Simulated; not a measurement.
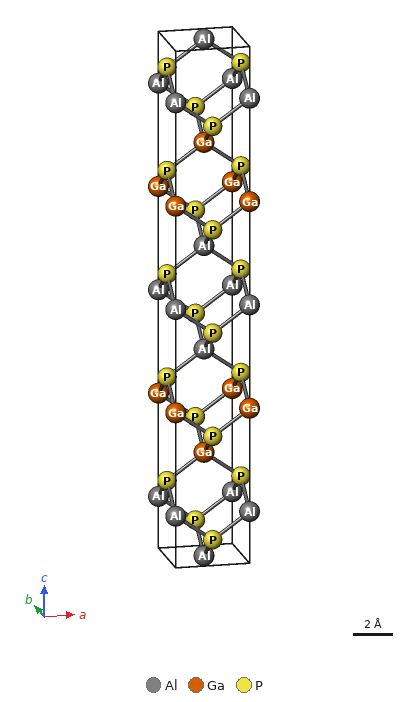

**Figure 1.** The starting structure (ball-and-stick view of the cell 2 times as large as that of the calculation, set on its symmetry axes, seen slightly off an axis). An atom can appear more than once, as a periodic image.

## Geometry relaxation, with input and output: Al$_{3}$Ga$_{2}$P$_{5}$ (part 1 of 2)

Al$_{3}$Ga$_{2}$P$_{5}$ (10 atoms in the cell), computed with DFT PBE, scalar-relativistic, plane waves, PAW, no spin polarisation.

The structure was made by a generator, so it may or may not be a known phase.

The input
```yaml
crystal:
  lattice:
    - [-1.9470742, 1.9470742, 13.7661315]
    - [1.9470742, -1.9470742, 13.7661315]
    - [1.9470742, 1.9470742, -13.7661315]
  atoms:
    - { symbol: Al, position: [0.899989, 0.899989, 0.0] }
    - { symbol: Al, position: [0.5, 0.5, 0.0] }
    - { symbol: Al, position: [0.100011, 0.100011, 0.0] }
    - { symbol: Ga, position: [0.700014, 0.700014, 0.0] }
    - { symbol: Ga, position: [0.299986, 0.299986, 0.0] }
    - { symbol: P, position: [0.449981, 0.949981, 0.5] }
    - { symbol: P, position: [0.050019, 0.550019, 0.5] }
    - { symbol: P, position: [0.649803, 0.149803, 0.5] }
    - { symbol: P, position: [0.25, 0.75, 0.5] }
    - { symbol: P, position: [0.850197, 0.350197, 0.5] }
basis:
  ecutwfc: 420
kpoints:
  mp_grid: { grid: [10, 10, 10] }
hamiltonian:
  xc: pbe
scf:
  occupations: { method: fixed }
output:
  forces: true
  stress: true
  eigenvalues: true
relax:
  adjacent_minimum: "off"
  f_tol: 0.001
  max_steps: 60
  cell: { stress_tol: 0.01 }
```

Run on 4 threads of Intel Xeon @ 2.90GHz (Ice Lake), 192 GiB of memory available, shared host.

Command:
```bash
dft run input.yaml --threads 4 --pin off --max-ram 8192MiB --backend cpu --events-out ev --progress --plain --runs-dir out
```

Output
```
basis.fft_grid_basis auto: the FFT boxes are laid along the combinations [[1, 0, 1], [0, 1, 1], [0, 0, 1]] of the cell's own vectors, 3.894, 3.894 and 14.039 Å long. The dense box has 27×27×96 points. Along the cell's own vectors, as sized, it would have 96×96×96, 12.64 times as many. Of the 8 symmetry operations that the crystal satisfies within crystal.symmetry.tolerance (time reversal apart; of a slab, those that keep its plane) the dense box along the cell's own vectors carries 8, and the one as laid loses 6 of those. basis.fft_grid_basis: typed keeps the cell's own vectors: state it where this run's energies or levels are differenced outside the engine with another run's, or held beside a run that keeps those vectors.
Engine: dft, x86_64-unknown-linux-gnu
Pseudopotentials: kind: paw
Pseudopotential: Al, paw, valence charge 3, recommended cutoff 420 eV (normal), Al.paw
Pseudopotential: Ga, paw, valence charge 13, recommended cutoff 420 eV (normal), Ga.paw
Pseudopotential: P, paw, valence charge 5, recommended cutoff 420 eV (normal), P.paw
Functional definition: PBE
  parameter kappa = 0.804
  parameter beta = 0.06672455060314922
  exchange = pbe_x(kappa = kappa, mu = beta*pi^2/3)
  correlation = pbe_c(beta = beta)
Crystal: 10 atoms, lattice volume = 208.755 Å³
Basis set: ecut = 420 eV, 4139 PW (Γ), FFT grids on a1+a3, a2+a3, a3, exchange–correlation on 54×54×192 points (8 copies of the dense FFT grid, shifted against one another)
Bands: 40, of which v1, the nominal top of the filled ones, is band 30 counted from 1 (29 counted from 0)
Symmetry: 8 space group operations
Space group: I-4m2 (ITA 119), of the structure as read, at distance tolerance 5.9e-5 Å
k-points: 102 of 1000 (time reversal used)
Non-local potential: Al, projectors of the file, l = 0: 2, l = 1: 2, l = 2: 1
Non-local potential: Ga, projectors of the file, l = 0: 2, l = 1: 2, l = 2: 3, l = 3: 1
Non-local potential: P, projectors of the file, l = 0: 2, l = 1: 2, l = 2: 2
PAW form: soft (Blöchl's): semilocal exchange-correlation on the pseudo side does not see the compensation charge
PAW one-centre angular grid: Al, 110 points (default); XC on 64 Gauss nodes
PAW one-centre angular grid: Ga, 590 points (default); XC on 64 Gauss nodes
PAW one-centre angular grid: P, 110 points (default); XC on 64 Gauss nodes
Initial density: superposition of atomic densities (neutral atoms: chi_scale 0, normalization atom), corrected by the library's trained network
Initial wavefunctions: pseudopotential atomic-orbital guess
Functional: x = pbe(κ = 0.804, μ = 0.2195149727645171), c = pbe(β = 0.06672455060314922)
SCF iter   1: F=—  HF=-12962.440571 eV  |F-HF|=—  |Δ(HF+E_count)|=         —  Δρ=1.43e-3  dr2=7.78e-3  ethr=1.77e-3  ⟨swp⟩=6.3  Hψ=16756  notcnv=0  defer=789
preconditioner: auto → Resta (q_TF=auto, 2.216 Å⁻¹)  ε∞=3.9  [insulator: Δε(μ)=1.592 eV  Ē_g=11.697 eV  n_scr=32 (ndim 8)  ℏωp=19.9 eV  f_vac=0.000  ε∞_Penn≈3.9]
SCF iter   2: F=—  HF=-12962.438778 eV  |F-HF|=—  |Δ(HF+E_count)|=   1.79e-3  Δρ=6.76e-4  dr2=1.51e-3  ethr=1.30e-5  ⟨swp⟩=3.3  Hψ=7995  notcnv=0  defer=816
SCF iter   3: F=—  HF=-12962.438977 eV  |F-HF|=—  |Δ(HF+E_count)|=   1.99e-4  Δρ=2.35e-4  dr2=1.95e-4  ethr=2.52e-6  ⟨swp⟩=2.6  Hψ=6504  notcnv=0  defer=816
SCF iter   4: F=—  HF=-12962.439014 eV  |F-HF|=—  |Δ(HF+E_count)|=   3.70e-5  Δρ=1.07e-4  dr2=3.71e-5  ethr=3.25e-7  ⟨swp⟩=2.0  Hψ=6666  notcnv=0  defer=816
SCF iter   5: F=—  HF=-12962.439094 eV  |F-HF|=—  |Δ(HF+E_count)|=   7.94e-5  Δρ=3.47e-5  dr2=2.29e-6  ethr=6.18e-8  ⟨swp⟩=2.0  Hψ=6727  notcnv=0  defer=816
SCF iter   6: F=—  HF=-12962.439096 eV  |F-HF|=—  |Δ(HF+E_count)|=   2.34e-6  Δρ=1.27e-5  dr2=3.24e-7  ethr=3.81e-9  ⟨swp⟩=2.0  Hψ=6701  notcnv=0  defer=816
SCF iter   7: F=-12962.439096 eV  HF=-12962.439096 eV  |F-HF|=2.21e-8  |Δ(HF+E_count)|=   4.53e-7  Δρ=2.60e-6  dr2=2.38e-8  ethr=1.67e-10  ⟨swp⟩=16.4  Hψ=26900  notcnv=0
SCF 1 converged in 7 iterations: F = -12962.439096 eV  dr2 = 2.38e-8
  greatest PAW one-centre occupation: 0.994 electrons in one spin orbital (limit 2), on the Ga atom at site 3 (counted from 0), in its partial waves of l = 2
relax step   1: F+E_penalty+E_count = -12962.43909642 eV  Δ(F+E_penalty+E_count) = +0.000e0 eV  max|allowed force component| = 1.294e-3 eV/Å  Δτ_max = 0.0000 Å  P = +0.021 GPa  Ω = 208.755 Å³  (7 SCF iters, dr2 threshold 1.00e-7 eV, accepted)
Crystal: 10 atoms, lattice volume = 208.797 Å³
Basis set: ecut = 420 eV, 4137 PW (Γ), FFT grids on a1+a3, a2+a3, a3, exchange–correlation on 54×54×192 points (8 copies of the dense FFT grid, shifted against one another)
Initial density: handed on by an earlier stage of this run
Initial wavefunctions: those handed on with the density
iter 1 solved again at ethr=3.03e-9 eV; its pass at ethr=3.10e-3 eV (dr2=1.82e-6 eV) is discarded
SCF iter   1: F=—  HF=-12962.439134 eV  |F-HF|=—  |Δ(HF+E_count)|=         —  Δρ=3.22e-5  dr2=2.09e-6  ethr=3.03e-9  ⟨swp⟩=3.1  Hψ=16415  notcnv=0  defer=437
preconditioner: auto → Resta (q_TF=auto, 2.216 Å⁻¹)  ε∞=3.9  [insulator: Δε(μ)=1.600 eV  Ē_g=11.648 eV  n_scr=32 (ndim 8)  ℏωp=19.9 eV  f_vac=0.000  ε∞_Penn≈3.9]
SCF iter   2: F=—  HF=-12962.439098 eV  |F-HF|=—  |Δ(HF+E_count)|=   3.67e-5  Δρ=1.91e-5  dr2=7.47e-7  ethr=3.03e-9  ⟨swp⟩=2.3  Hψ=5604  notcnv=0  defer=437
SCF iter   3: F=—  HF=-12962.439098 eV  |F-HF|=—  |Δ(HF+E_count)|=   1.07e-7  Δρ=2.81e-6  dr2=2.94e-8  ethr=1.24e-9  ⟨swp⟩=2.8  Hψ=5859  notcnv=0  defer=437
SCF iter   4: F=—  HF=-12962.439098 eV  |F-HF|=—  |Δ(HF+E_count)|=   2.84e-9  Δρ=1.35e-6  dr2=3.70e-9  ethr=4.89e-11  ⟨swp⟩=2.1  Hψ=6712  notcnv=0  defer=437
SCF iter   5: F=-12962.439098 eV  HF=-12962.439098 eV  |F-HF|=6.44e-10  |Δ(HF+E_count)|=   1.40e-9  Δρ=4.99e-7  dr2=4.53e-10  ethr=4.17e-12  ⟨swp⟩=11.6  Hψ=25035  notcnv=0
SCF 2 converged in 5 iterations: F = -12962.439098 eV  dr2 = 4.53e-10
  greatest PAW one-centre occupation: 0.994 electrons in one spin orbital (limit 2), on the Ga atom at site 4 (counted from 0), in its partial waves of l = 2
relax step   2: F+E_penalty+E_count = -12962.43909769 eV  Δ(F+E_penalty+E_count) = -1.272e-6 eV  max|allowed force component| = 3.308e-4 eV/Å  Δτ_max = 0.0002 Å  P = +0.004 GPa  Ω = 208.797 Å³  energy of the carried Pulay correction = -8.634e-6 eV  (5 SCF iters, dr2 threshold 2.50e-9 eV, accepted)
Crystal: 10 atoms, lattice volume = 208.806 Å³
iter 1 solved again at ethr=1.71e-10 eV; its pass at ethr=3.10e-3 eV (dr2=1.03e-7 eV) is discarded
SCF iter   1: F=—  HF=-12962.439133 eV  |F-HF|=—  |Δ(HF+E_count)|=         —  Δρ=8.15e-6  dr2=1.11e-7  ethr=1.71e-10  ⟨swp⟩=3.2  Hψ=16446  notcnv=0
preconditioner: auto → Resta (q_TF=auto, 2.216 Å⁻¹)  ε∞=3.9  [insulator: Δε(μ)=1.601 eV  Ē_g=11.648 eV  n_scr=32 (ndim 8)  ℏωp=19.9 eV  f_vac=0.000  ε∞_Penn≈3.9]
SCF iter   2: F=—  HF=-12962.439097 eV  |F-HF|=—  |Δ(HF+E_count)|=   3.67e-5  Δρ=4.58e-6  dr2=3.66e-8  ethr=1.71e-10  ⟨swp⟩=2.0  Hψ=5676  notcnv=0
SCF iter   3: F=—  HF=-12962.439097 eV  |F-HF|=—  |Δ(HF+E_count)|=   4.31e-9  Δρ=1.03e-6  dr2=2.75e-9  ethr=6.09e-11  ⟨swp⟩=3.0  Hψ=6862  notcnv=0
SCF iter   4: F=—  HF=-12962.439097 eV  |F-HF|=—  |Δ(HF+E_count)|=  1.42e-10  Δρ=4.56e-7  dr2=3.10e-10  ethr=4.59e-12  ⟨swp⟩=2.0  Hψ=6699  notcnv=0
SCF iter   5: F=-12962.439097 eV  HF=-12962.439097 eV  |F-HF|=5.09e-11  |Δ(HF+E_count)|=  8.37e-11  Δρ=2.04e-7  dr2=5.79e-11  ethr=1.00e-12  ⟨swp⟩=9.1  Hψ=21822  notcnv=0
SCF 3 converged in 5 iterations: F = -12962.439097 eV  dr2 = 5.79e-11
relax step   3: F+E_penalty+E_count = -12962.43909652 eV  Δ(F+E_penalty+E_count) = +1.170e-6 eV  max|allowed force component| = 4.375e-5 eV/Å  Δτ_max = 0.0001 Å  P = +0.001 GPa  Ω = 208.806 Å³  energy of the carried Pulay correction = -1.055e-5 eV  (5 SCF iters, dr2 threshold 2.80e-10 eV, accepted)
Initial wavefunctions: pseudopotential atomic-orbital guess (no wavefunctions were taken with the density)
iter 1 solved again at ethr=1.19e-7 eV; its pass at ethr=3.10e-3 eV (dr2=7.13e-5 eV) is discarded
SCF iter   1: F=—  HF=-12962.439057 eV  |F-HF|=—  |Δ(HF+E_count)|=         —  Δρ=1.30e-6  dr2=2.38e-9  ethr=1.19e-7  ⟨swp⟩=4.5  Hψ=28837  notcnv=0  defer=816
eigensolver tolerance schedule: the retry pair's looser diagonalisation over-reported the residual by 29948.21 of it (diagonalisation noise at an unbounded share of the residual, at the tolerance the schedule requests for it); recorded, not acted on — ethr = c·dr2/N_el stays at c = 1.0e-1
preconditioner: auto → Resta (q_TF=auto, 2.216 Å⁻¹)  ε∞=3.9  [insulator: Δε(μ)=1.601 eV  Ē_g=11.694 eV  n_scr=32 (ndim 8)  ℏωp=19.9 eV  f_vac=0.000  ε∞_Penn≈3.9]
SCF iter   2: F=—  HF=-12962.439106 eV  |F-HF|=—  |Δ(HF+E_count)|=   4.99e-5  Δρ=4.96e-7  dr2=5.38e-10  ethr=3.97e-12  ⟨swp⟩=4.9  Hψ=10814  notcnv=0  defer=814
SCF iter   3: F=—  HF=-12962.439106 eV  |F-HF|=—  |Δ(HF+E_count)|=  2.00e-11  Δρ=3.13e-7  dr2=1.49e-10  ethr=1.00e-12  ⟨swp⟩=1.8  Hψ=4358  notcnv=0  defer=814
SCF iter   4: F=—  HF=-12962.439106 eV  |F-HF|=—  |Δ(HF+E_count)|=  8.73e-11  Δρ=1.38e-7  dr2=3.89e-11  ethr=1.00e-12  ⟨swp⟩=1.0  Hψ=3638  notcnv=0  defer=814
SCF iter   5: F=-12962.439106 eV  HF=-12962.439106 eV  |F-HF|=3.64e-12  |Δ(HF+E_count)|=  1.27e-11  Δρ=3.23e-8  dr2=1.72e-12  ethr=1.00e-12  ⟨swp⟩=17.7  Hψ=31752  notcnv=0
SCF 4 converged in 5 iterations: F = -12962.439106 eV  dr2 = 1.72e-12
relax step   4: F+E_penalty+E_count = -12962.43910643 eV  Δ(F+E_penalty+E_count) = -9.909e-6 eV  max|allowed force component| = 4.392e-5 eV/Å  Δτ_max = 0.0000 Å  P = +0.001 GPa  Ω = 208.806 Å³  stress off target by 9.20e-4 GPa  SCF on the basis re-selected at this cell (its energy is not comparable with the rows above)  (5 SCF iters)
```

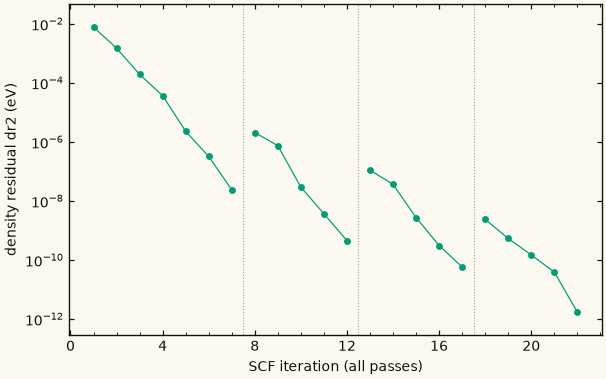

**Figure 2.** Convergence of the self-consistent field: density residual dr2 against the SCF iteration. The dotted lines part the SCF passes of the relaxation: geometry steps, rejected trials and re-solves on a re-selected basis. The passes take 7, 5, 5 and 5 iterations.

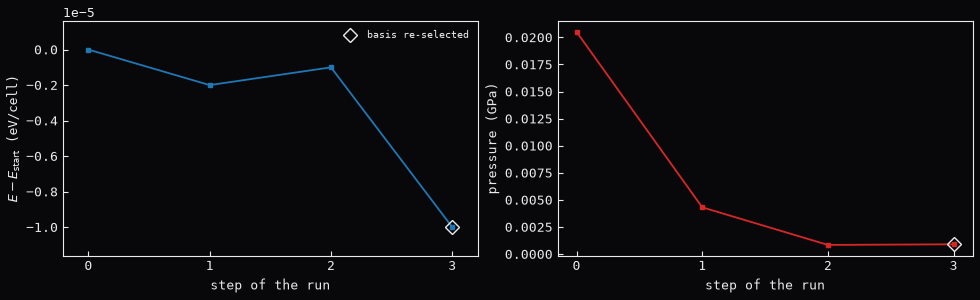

**Figure 3.** Progress of the relaxation, step by step (the first geometry is step 0 here and step 1 in the log). No atom moves by more than 0.005 Å relative to the cell. The space group stays I-4m2 (No. 119). Over 2 geometry steps the energy falls by next to nothing (0.0 meV per cell of the calculation). The largest force component goes from 0.0013 to under 0.0001 eV/Å. Pressure: 0.02 GPa at the start and 0.00 GPa at the end. A last SCF at the same geometry on a re-selected plane-wave basis shifts the energy by next to nothing (0.0 meV per cell of the calculation).

Time and hardware: the PBE cell relaxation behind this (10 atoms in its input) took 75 s on 4 threads of Intel Xeon Platinum 8375C (Ice Lake). The machine was shared, and the program was a development build.
